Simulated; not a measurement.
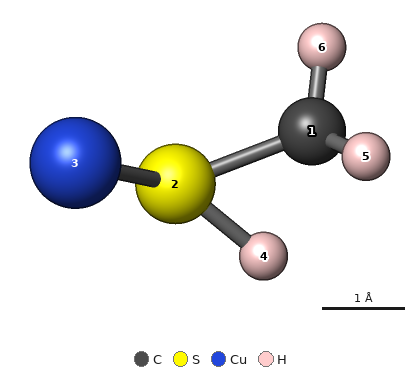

**Figure 1.** The input geometry (ball-and-stick view, seen at a tilt; atoms are numbered from 1 in the order of the input). Sticks mark near contacts.

**Run report: CH3CuS, molecular dynamics (part 1 of 3)**

CH3CuS, computed with RKS B3LYP/def2-SVP.

It belongs to a series of runs on one base structure; here: dynamics from the highest image of the converged band. Figures and captions count atoms from 1; the log counts them from 0 in places.

### Output
```
Engine: dft, aarch64-unknown-linux-gnu
Functional definition: B3LYP
  parameter a0 = 0.2
  parameter ax = 0.72
  parameter ac = 0.81
  exchange = (1 - a0 - ax)*slater_x + ax*b88_x + a0*exact_x
  correlation = (1 - ac)*vwn_rpa_c + ac*lyp_c
884 factors; integrals over basis functions are off by at most 2.8e-4 eV
mean field evaluation 1: about -56540.5923 eV, gradient 6.4e1 eV
mean field evaluation 2: about -56506.3403 eV, gradient 1.2e2 eV
mean field evaluation 4: about -56543.0920 eV, gradient 4.4e1 eV
mean field evaluation 8: about -56549.7413 eV, gradient 5.1e-1 eV
mean field evaluation 16: about -56549.7720 eV, gradient 4.6e-4 eV
mean field -56549.77202602 eV, -2078.1657911442 hartree, gradient 1.3e-5 eV, S^2 0.000000; 0 other end points of the search recorded, 0 dependent functions left out
the calculation of the forces begins
reference -56549.77226296 eV, -2078.1657998514 hartree; 27, 27 occupied and 51, 51 virtual orbitals, 884 factors
md step     0: t =     0.00 fs  T =   100.0 K  F+E_penalty+E_count = -56549.77202602 eV  E_kin = 0.051704 eV  conserved = -56549.72032203 eV  (32 SCF iters)
these checks for a lower state are left out or cut short: starts, cluster_reference, orbital_swaps, neighbouring_geometries, increment
884 factors; integrals over basis functions are off by at most 2.7e-4 eV
mean field -56549.77045595 eV, -2078.1657334449 hartree, gradient 2.3e-5 eV, S^2 0.000000; 0 other end points of the search recorded, 0 dependent functions left out
the calculation of the forces begins
reference -56549.77069301 eV, -2078.1657421569 hartree; 27, 27 occupied and 51, 51 virtual orbitals, 884 factors
md step     1: t =     0.50 fs  T =    97.0 K  F+E_penalty+E_count = -56549.77045595 eV  E_kin = 0.050162 eV  conserved = -56549.72029378 eV  (31 SCF iters)
[... from here on the SCF iterations and repeated set-up lines of each step are left out, up to the last step ...]
md step     2: t =     1.00 fs  T =    88.7 K  F+E_penalty+E_count = -56549.76606919 eV  E_kin = 0.045856 eV  conserved = -56549.72021292 eV  (31 SCF iters)
md step     3: t =     1.50 fs  T =    77.4 K  F+E_penalty+E_count = -56549.76013516 eV  E_kin = 0.040032 eV  conserved = -56549.72010312 eV  (31 SCF iters)
md step     4: t =     2.00 fs  T =    66.5 K  F+E_penalty+E_count = -56549.75436916 eV  E_kin = 0.034369 eV  conserved = -56549.71999999 eV  (30 SCF iters)
md step     5: t =     2.50 fs  T =    58.9 K  F+E_penalty+E_count = -56549.75037923 eV  E_kin = 0.030442 eV  conserved = -56549.71993753 eV  (31 SCF iters)
md step     6: t =     3.00 fs  T =    56.5 K  F+E_penalty+E_count = -56549.74914205 eV  E_kin = 0.029209 eV  conserved = -56549.71993328 eV  (31 SCF iters)
md step     7: t =     3.50 fs  T =    59.5 K  F+E_penalty+E_count = -56549.75073150 eV  E_kin = 0.030751 eV  conserved = -56549.71998082 eV  (31 SCF iters)
md step     8: t =     4.00 fs  T =    66.5 K  F+E_penalty+E_count = -56549.75441353 eV  E_kin = 0.034360 eV  conserved = -56549.72005399 eV  (30 SCF iters)
md step     9: t =     4.50 fs  T =    75.3 K  F+E_penalty+E_count = -56549.75904544 eV  E_kin = 0.038926 eV  conserved = -56549.72011994 eV  (31 SCF iters)
md step    10: t =     5.00 fs  T =    84.0 K  F+E_penalty+E_count = -56549.76358273 eV  E_kin = 0.043430 eV  conserved = -56549.72015290 eV  (31 SCF iters)
md step    11: t =     5.50 fs  T =    91.6 K  F+E_penalty+E_count = -56549.76748232 eV  E_kin = 0.047340 eV  conserved = -56549.72014272 eV  (31 SCF iters)
md step    12: t =     6.00 fs  T =    98.2 K  F+E_penalty+E_count = -56549.77087587 eV  E_kin = 0.050782 eV  conserved = -56549.72009348 eV  (29 SCF iters)
md step    13: t =     6.50 fs  T =   105.4 K  F+E_penalty+E_count = -56549.77451393 eV  E_kin = 0.054495 eV  conserved = -56549.72001865 eV  (30 SCF iters)
md step    14: t =     7.00 fs  T =   115.3 K  F+E_penalty+E_count = -56549.77956031 eV  E_kin = 0.059627 eV  conserved = -56549.71993379 eV  (30 SCF iters)
md step    15: t =     7.50 fs  T =   130.5 K  F+E_penalty+E_count = -56549.78734727 eV  E_kin = 0.067497 eV  conserved = -56549.71985073 eV  (30 SCF iters)
md step    16: t =     8.00 fs  T =   153.6 K  F+E_penalty+E_count = -56549.79918514 eV  E_kin = 0.079411 eV  conserved = -56549.71977389 eV  (31 SCF iters)
md step    17: t =     8.50 fs  T =   186.8 K  F+E_penalty+E_count = -56549.81628806 eV  E_kin = 0.096589 eV  conserved = -56549.71969857 eV  (31 SCF iters)
md step    18: t =     9.00 fs  T =   232.5 K  F+E_penalty+E_count = -56549.83984770 eV  E_kin = 0.120237 eV  conserved = -56549.71961036 eV  (30 SCF iters)
md step    19: t =     9.50 fs  T =   293.6 K  F+E_penalty+E_count = -56549.87126463 eV  E_kin = 0.151779 eV  conserved = -56549.71948595 eV  (36 SCF iters)
md step    20: t =    10.00 fs  T =   373.7 K  F+E_penalty+E_count = -56549.91252639 eV  E_kin = 0.193231 eV  conserved = -56549.71929519 eV  (33 SCF iters)
md step    21: t =    10.50 fs  T =   479.0 K  F+E_penalty+E_count = -56549.96669364 eV  E_kin = 0.247687 eV  conserved = -56549.71900714 eV  (37 SCF iters)
md step    22: t =    11.00 fs  T =   618.5 K  F+E_penalty+E_count = -56550.03840501 eV  E_kin = 0.319804 eV  conserved = -56549.71860077 eV  (37 SCF iters)
md step    23: t =    11.50 fs  T =   804.9 K  F+E_penalty+E_count = -56550.13423715 eV  E_kin = 0.416153 eV  conserved = -56549.71808374 eV  (37 SCF iters)
md step    24: t =    12.00 fs  T =  1054.3 K  F+E_penalty+E_count = -56550.26264863 eV  E_kin = 0.545128 eV  conserved = -56549.71752057 eV  (36 SCF iters)
md step    25: t =    12.50 fs  T =  1384.9 K  F+E_penalty+E_count = -56550.43310299 eV  E_kin = 0.716031 eV  conserved = -56549.71707164 eV  (36 SCF iters)
md step    26: t =    13.00 fs  T =  1811.9 K  F+E_penalty+E_count = -56550.65383761 eV  E_kin = 0.936810 eV  conserved = -56549.71702719 eV  (36 SCF iters)
md step    27: t =    13.50 fs  T =  2340.3 K  F+E_penalty+E_count = -56550.92783393 eV  E_kin = 1.210051 eV  conserved = -56549.71778343 eV  (36 SCF iters)
md step    28: t =    14.00 fs  T =  2954.8 K  F+E_penalty+E_count = -56551.24738320 eV  E_kin = 1.527733 eV  conserved = -56549.71964974 eV  (36 SCF iters)
md step    29: t =    14.50 fs  T =  3612.1 K  F+E_penalty+E_count = -56551.58997487 eV  E_kin = 1.867580 eV  conserved = -56549.72239448 eV  (35 SCF iters)
md step    30: t =    15.00 fs  T =  4248.6 K  F+E_penalty+E_count = -56551.92151048 eV  E_kin = 2.196700 eV  conserved = -56549.72481024 eV  (35 SCF iters)
md step    31: t =    15.50 fs  T =  4809.7 K  F+E_penalty+E_count = -56552.21202891 eV  E_kin = 2.486807 eV  conserved = -56549.72522162 eV  (34 SCF iters)
md step    32: t =    16.00 fs  T =  5284.7 K  F+E_penalty+E_count = -56552.45607915 eV  E_kin = 2.732402 eV  conserved = -56549.72367713 eV  (35 SCF iters)
md step    33: t =    16.50 fs  T =  5700.1 K  F+E_penalty+E_count = -56552.67044956 eV  E_kin = 2.947194 eV  conserved = -56549.72325534 eV  (34 SCF iters)
md step    34: t =    17.00 fs  T =  6055.0 K  F+E_penalty+E_count = -56552.85696667 eV  E_kin = 3.130692 eV  conserved = -56549.72627420 eV  (35 SCF iters)
md step    35: t =    17.50 fs  T =  6278.9 K  F+E_penalty+E_count = -56552.97672125 eV  E_kin = 3.246432 eV  conserved = -56549.73028954 eV  (35 SCF iters)
md step    36: t =    18.00 fs  T =  6282.2 K  F+E_penalty+E_count = -56552.97977097 eV  E_kin = 3.248164 eV  conserved = -56549.73160682 eV  (35 SCF iters)
md step    37: t =    18.50 fs  T =  6035.1 K  F+E_penalty+E_count = -56552.85014205 eV  E_kin = 3.120401 eV  conserved = -56549.72974154 eV  (36 SCF iters)
md step    38: t =    19.00 fs  T =  5582.9 K  F+E_penalty+E_count = -56552.61304717 eV  E_kin = 2.886577 eV  conserved = -56549.72647059 eV  (36 SCF iters)
md step    39: t =    19.50 fs  T =  5007.9 K  F+E_penalty+E_count = -56552.31270773 eV  E_kin = 2.589305 eV  conserved = -56549.72340265 eV  (31 SCF iters)
md step    40: t =    20.00 fs  T =  4389.7 K  F+E_penalty+E_count = -56551.99087511 eV  E_kin = 2.269675 eV  conserved = -56549.72120010 eV  (36 SCF iters)
md step    41: t =    20.50 fs  T =  3786.1 K  F+E_penalty+E_count = -56551.67745173 eV  E_kin = 1.957566 eV  conserved = -56549.71988524 eV  (36 SCF iters)
md step    42: t =    21.00 fs  T =  3231.4 K  F+E_penalty+E_count = -56551.38998558 eV  E_kin = 1.670752 eV  conserved = -56549.71923319 eV  (37 SCF iters)
md step    43: t =    21.50 fs  T =  2742.1 K  F+E_penalty+E_count = -56551.13675692 eV  E_kin = 1.417767 eV  conserved = -56549.71898980 eV  (37 SCF iters)
md step    44: t =    22.00 fs  T =  2323.7 K  F+E_penalty+E_count = -56550.92038181 eV  E_kin = 1.201433 eV  conserved = -56549.71894855 eV  (37 SCF iters)
md step    45: t =    22.50 fs  T =  1976.2 K  F+E_penalty+E_count = -56550.74076722 eV  E_kin = 1.021798 eV  conserved = -56549.71896874 eV  (37 SCF iters)
md step    46: t =    23.00 fs  T =  1698.4 K  F+E_penalty+E_count = -56550.59713014 eV  E_kin = 0.878158 eV  conserved = -56549.71897215 eV  (31 SCF iters)
md step    47: t =    23.50 fs  T =  1489.6 K  F+E_penalty+E_count = -56550.48911287 eV  E_kin = 0.770181 eV  conserved = -56549.71893171 eV  (31 SCF iters)
md step    48: t =    24.00 fs  T =  1350.6 K  F+E_penalty+E_count = -56550.41715503 eV  E_kin = 0.698300 eV  conserved = -56549.71885490 eV  (31 SCF iters)
md step    49: t =    24.50 fs  T =  1283.5 K  F+E_penalty+E_count = -56550.38237188 eV  E_kin = 0.663609 eV  conserved = -56549.71876269 eV  (31 SCF iters)
md step    50: t =    25.00 fs  T =  1291.1 K  F+E_penalty+E_count = -56550.38624611 eV  E_kin = 0.667574 eV  conserved = -56549.71867243 eV  (31 SCF iters)
md step    51: t =    25.50 fs  T =  1376.7 K  F+E_penalty+E_count = -56550.43038021 eV  E_kin = 0.711785 eV  conserved = -56549.71859505 eV  (31 SCF iters)
md step    52: t =    26.00 fs  T =  1543.0 K  F+E_penalty+E_count = -56550.51634791 eV  E_kin = 0.797794 eV  conserved = -56549.71855398 eV  (29 SCF iters)
md step    53: t =    26.50 fs  T =  1792.4 K  F+E_penalty+E_count = -56550.64536474 eV  E_kin = 0.926736 eV  conserved = -56549.71862835 eV  (30 SCF iters)
md step    54: t =    27.00 fs  T =  2123.9 K  F+E_penalty+E_count = -56550.81714533 eV  E_kin = 1.098120 eV  conserved = -56549.71902495 eV  (36 SCF iters)
md step    55: t =    27.50 fs  T =  2527.4 K  F+E_penalty+E_count = -56551.02694237 eV  E_kin = 1.306765 eV  conserved = -56549.72017783 eV  (36 SCF iters)
md step    56: t =    28.00 fs  T =  2971.8 K  F+E_penalty+E_count = -56551.25941767 eV  E_kin = 1.536542 eV  conserved = -56549.72287527 eV  (38 SCF iters)
md step    57: t =    28.50 fs  T =  3384.1 K  F+E_penalty+E_count = -56551.47797242 eV  E_kin = 1.749710 eV  conserved = -56549.72826194 eV  (37 SCF iters)
md step    58: t =    29.00 fs  T =  3623.9 K  F+E_penalty+E_count = -56551.61079529 eV  E_kin = 1.873694 eV  conserved = -56549.73710147 eV  (33 SCF iters)
md step    59: t =    29.50 fs  T =  3482.9 K  F+E_penalty+E_count = -56551.54745305 eV  E_kin = 1.800779 eV  conserved = -56549.74667381 eV  (36 SCF iters)
md step    60: t =    30.00 fs  T =  2799.6 K  F+E_penalty+E_count = -56551.19279731 eV  E_kin = 1.447509 eV  conserved = -56549.74528797 eV  (36 SCF iters)
md step    61: t =    30.50 fs  T =  1777.9 K  F+E_penalty+E_count = -56550.63840352 eV  E_kin = 0.919263 eV  conserved = -56549.71914025 eV  (36 SCF iters)
md step    62: t =    31.00 fs  T =  1184.9 K  F+E_penalty+E_count = -56550.30409459 eV  E_kin = 0.612638 eV  conserved = -56549.69145630 eV  (37 SCF iters)
md step    63: t =    31.50 fs  T =  1667.0 K  F+E_penalty+E_count = -56550.56985496 eV  E_kin = 0.861929 eV  conserved = -56549.70792548 eV  (35 SCF iters)
md step    64: t =    32.00 fs  T =  2841.7 K  F+E_penalty+E_count = -56551.21132729 eV  E_kin = 1.469275 eV  conserved = -56549.74205243 eV  (37 SCF iters)
md step    65: t =    32.50 fs  T =  3812.8 K  F+E_penalty+E_count = -56551.72351266 eV  E_kin = 1.971352 eV  conserved = -56549.75216059 eV  (36 SCF iters)
md step    66: t =    33.00 fs  T =  4155.6 K  F+E_penalty+E_count = -56551.89256532 eV  E_kin = 2.148603 eV  conserved = -56549.74396197 eV  (36 SCF iters)
md step    67: t =    33.50 fs  T =  3967.1 K  F+E_penalty+E_count = -56551.78413436 eV  E_kin = 2.051167 eV  conserved = -56549.73296771 eV  (36 SCF iters)
md step    68: t =    34.00 fs  T =  3500.4 K  F+E_penalty+E_count = -56551.53479419 eV  E_kin = 1.809822 eV  conserved = -56549.72497247 eV  (35 SCF iters)
md step    69: t =    34.50 fs  T =  2965.5 K  F+E_penalty+E_count = -56551.25352569 eV  E_kin = 1.533256 eV  conserved = -56549.72026923 eV  (36 SCF iters)
md step    70: t =    35.00 fs  T =  2492.5 K  F+E_penalty+E_count = -56551.00677601 eV  E_kin = 1.288698 eV  conserved = -56549.71807797 eV  (36 SCF iters)
md step    71: t =    35.50 fs  T =  2142.8 K  F+E_penalty+E_count = -56550.82562135 eV  E_kin = 1.107926 eV  conserved = -56549.71769524 eV  (37 SCF iters)
md step    72: t =    36.00 fs  T =  1927.2 K  F+E_penalty+E_count = -56550.71483553 eV  E_kin = 0.996421 eV  conserved = -56549.71841477 eV  (38 SCF iters)
md step    73: t =    36.50 fs  T =  1824.8 K  F+E_penalty+E_count = -56550.66300040 eV  E_kin = 0.943520 eV  conserved = -56549.71948004 eV  (37 SCF iters)
md step    74: t =    37.00 fs  T =  1805.1 K  F+E_penalty+E_count = -56550.65359505 eV  E_kin = 0.933304 eV  conserved = -56549.72029098 eV  (37 SCF iters)
md step    75: t =    37.50 fs  T =  1843.9 K  F+E_penalty+E_count = -56550.67394182 eV  E_kin = 0.953360 eV  conserved = -56549.72058225 eV  (37 SCF iters)
md step    76: t =    38.00 fs  T =  1932.0 K  F+E_penalty+E_count = -56550.71933072 eV  E_kin = 0.998936 eV  conserved = -56549.72039435 eV  (37 SCF iters)
md step    77: t =    38.50 fs  T =  2074.6 K  F+E_penalty+E_count = -56550.79257199 eV  E_kin = 1.072652 eV  conserved = -56549.71992041 eV  (32 SCF iters)
md step    78: t =    39.00 fs  T =  2285.6 K  F+E_penalty+E_count = -56550.90112595 eV  E_kin = 1.181750 eV  conserved = -56549.71937591 eV  (38 SCF iters)
md step    79: t =    39.50 fs  T =  2581.7 K  F+E_penalty+E_count = -56551.05377749 eV  E_kin = 1.334831 eV  conserved = -56549.71894699 eV  (38 SCF iters)
md step    80: t =    40.00 fs  T =  2976.3 K  F+E_penalty+E_count = -56551.25769610 eV  E_kin = 1.538886 eV  conserved = -56549.71880967 eV  (38 SCF iters)
md step    81: t =    40.50 fs  T =  3474.6 K  F+E_penalty+E_count = -56551.51568805 eV  E_kin = 1.796496 eV  conserved = -56549.71919155 eV  (37 SCF iters)
md step    82: t =    41.00 fs  T =  4066.1 K  F+E_penalty+E_count = -56551.82278545 eV  E_kin = 2.102318 eV  conserved = -56549.72046741 eV  (37 SCF iters)
md step    83: t =    41.50 fs  T =  4714.5 K  F+E_penalty+E_count = -56552.16087700 eV  E_kin = 2.437601 eV  conserved = -56549.72327648 eV  (37 SCF iters)
md step    84: t =    42.00 fs  T =  5340.8 K  F+E_penalty+E_count = -56552.48996900 eV  E_kin = 2.761411 eV  conserved = -56549.72855829 eV  (36 SCF iters)
md step    85: t =    42.50 fs  T =  5801.3 K  F+E_penalty+E_count = -56552.73653349 eV  E_kin = 2.999519 eV  conserved = -56549.73701404 eV  (35 SCF iters)
md step    86: t =    43.00 fs  T =  5884.3 K  F+E_penalty+E_count = -56552.78909193 eV  E_kin = 3.042415 eV  conserved = -56549.74667657 eV  (35 SCF iters)
md step    87: t =    43.50 fs  T =  5395.2 K  F+E_penalty+E_count = -56552.53779518 eV  E_kin = 2.789556 eV  conserved = -56549.74823950 eV  (36 SCF iters)
md step    88: t =    44.00 fs  T =  4417.2 K  F+E_penalty+E_count = -56552.01254347 eV  E_kin = 2.283894 eV  conserved = -56549.72864928 eV  (36 SCF iters)
md step    89: t =    44.50 fs  T =  3538.3 K  F+E_penalty+E_count = -56551.53089840 eV  E_kin = 1.829457 eV  conserved = -56549.70144142 eV  (36 SCF iters)
md step    90: t =    45.00 fs  T =  3408.1 K  F+E_penalty+E_count = -56551.46915005 eV  E_kin = 1.762143 eV  conserved = -56549.70700673 eV  (36 SCF iters)
md step    91: t =    45.50 fs  T =  3908.8 K  F+E_penalty+E_count = -56551.75527483 eV  E_kin = 2.021028 eV  conserved = -56549.73424657 eV  (36 SCF iters)
md step    92: t =    46.00 fs  T =  4360.4 K  F+E_penalty+E_count = -56551.99950165 eV  E_kin = 2.254490 eV  conserved = -56549.74501196 eV  (36 SCF iters)
md step    93: t =    46.50 fs  T =  4365.3 K  F+E_penalty+E_count = -56551.99582969 eV  E_kin = 2.257036 eV  conserved = -56549.73879366 eV  (35 SCF iters)
md step    94: t =    47.00 fs  T =  3975.5 K  F+E_penalty+E_count = -56551.78496218 eV  E_kin = 2.055485 eV  conserved = -56549.72947713 eV  (36 SCF iters)
md step    95: t =    47.50 fs  T =  3393.2 K  F+E_penalty+E_count = -56551.47774099 eV  E_kin = 1.754414 eV  conserved = -56549.72332740 eV  (32 SCF iters)
md step    96: t =    48.00 fs  T =  2774.3 K  F+E_penalty+E_count = -56551.15490906 eV  E_kin = 1.434448 eV  conserved = -56549.72046110 eV  (36 SCF iters)
md step    97: t =    48.50 fs  T =  2197.3 K  F+E_penalty+E_count = -56550.85550278 eV  E_kin = 1.136109 eV  conserved = -56549.71939406 eV  (37 SCF iters)
md step    98: t =    49.00 fs  T =  1692.5 K  F+E_penalty+E_count = -56550.59404909 eV  E_kin = 0.875084 eV  conserved = -56549.71896491 eV  (37 SCF iters)
md step    99: t =    49.50 fs  T =  1271.9 K  F+E_penalty+E_count = -56550.37624855 eV  E_kin = 0.657619 eV  conserved = -56549.71862952 eV  (36 SCF iters)
md step   100: t =    50.00 fs  T =   944.8 K  F+E_penalty+E_count = -56550.20673006 eV  E_kin = 0.488477 eV  conserved = -56549.71825319 eV  (37 SCF iters)
md step   101: t =    50.50 fs  T =   721.7 K  F+E_penalty+E_count = -56550.09101726 eV  E_kin = 0.373146 eV  conserved = -56549.71787091 eV  (36 SCF iters)
md step   102: t =    51.00 fs  T =   613.8 K  F+E_penalty+E_count = -56550.03493288 eV  E_kin = 0.317380 eV  conserved = -56549.71755279 eV  (30 SCF iters)
md step   103: t =    51.50 fs  T =   630.7 K  F+E_penalty+E_count = -56550.04342959 eV  E_kin = 0.326074 eV  conserved = -56549.71735588 eV  (30 SCF iters)
md step   104: t =    52.00 fs  T =   778.1 K  F+E_penalty+E_count = -56550.11961332 eV  E_kin = 0.402292 eV  conserved = -56549.71732093 eV  (31 SCF iters)
md step   105: t =    52.50 fs  T =  1057.1 K  F+E_penalty+E_count = -56550.26405197 eV  E_kin = 0.546568 eV  conserved = -56549.71748412 eV  (30 SCF iters)
md step   106: t =    53.00 fs  T =  1462.8 K  F+E_penalty+E_count = -56550.47421647 eV  E_kin = 0.756325 eV  conserved = -56549.71789146 eV  (38 SCF iters)
md step   107: t =    53.50 fs  T =  1982.9 K  F+E_penalty+E_count = -56550.74384928 eV  E_kin = 1.025234 eV  conserved = -56549.71861541 eV  (36 SCF iters)
md step   108: t =    54.00 fs  T =  2596.0 K  F+E_penalty+E_count = -56551.06202827 eV  E_kin = 1.342252 eV  conserved = -56549.71977625 eV  (37 SCF iters)
md step   109: t =    54.50 fs  T =  3268.7 K  F+E_penalty+E_count = -56551.41162693 eV  E_kin = 1.690056 eV  conserved = -56549.72157116 eV  (37 SCF iters)
md step   110: t =    55.00 fs  T =  3950.4 K  F+E_penalty+E_count = -56551.76680829 eV  E_kin = 2.042527 eV  conserved = -56549.72428104 eV  (36 SCF iters)
md step   111: t =    55.50 fs  T =  4567.4 K  F+E_penalty+E_count = -56552.08965009 eV  E_kin = 2.361531 eV  conserved = -56549.72811945 eV  (34 SCF iters)
md step   112: t =    56.00 fs  T =  5020.7 K  F+E_penalty+E_count = -56552.32849345 eV  E_kin = 2.595897 eV  conserved = -56549.73259678 eV  (36 SCF iters)
```

Time and hardware: the B3LYP/def2-SVP dynamics run behind this (6 atoms in its input) took 9.9 min (wall time) on one thread of Arm Neoverse V2, with a peak memory of 0.16 GiB. Launch command: `dft run input.yaml --threads 1 --pin off --max-ram 2048MiB --backend cpu --events-out ev --progress --plain --runs-dir out`. The host was shared, and the program was a development build.
